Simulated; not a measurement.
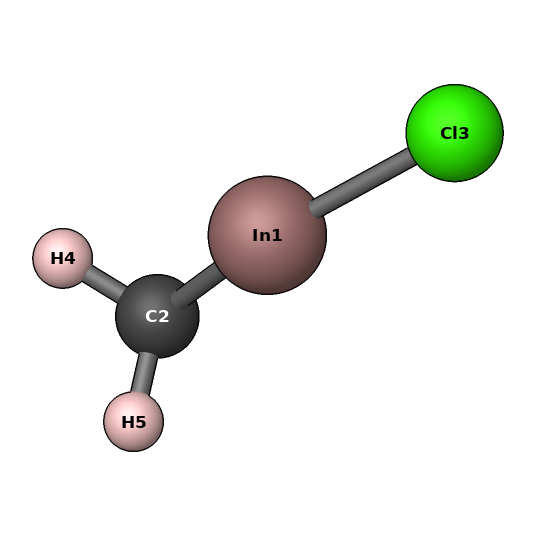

The questions are on Mulliken charges. The geometry was computed by an optimisation with PBE0-D4/def2-TZVP. Properties computed with RKS PBE0-D4/def2-TZVP, core potentials on In.

Question: Which atom carries the highest charge (most positive or least negative)?

Answer: In1 (0.62 e).

Question: And the lowest?

Answer: C2 (−0.57 e).

List the Mulliken charges.

```json
{"atom": "In1", "value (e)": "0.62"}
{"atom": "C2", "value (e)": "−0.57"}
{"atom": "Cl3", "value (e)": "−0.35"}
{"atom": "H4", "value (e)": "0.15"}
{"atom": "H5", "value (e)": "0.15"}
```

Mulliken values depend strongly on the basis set and can even reverse the polarity of a bond.

Time and hardware: the PBE0-D4/def2-TZVP vibrational analysis behind this (5 atoms in its input) took 28 s of wall time on 4 threads of Arm Neoverse V2. The host was shared with other jobs. The program was a development build.
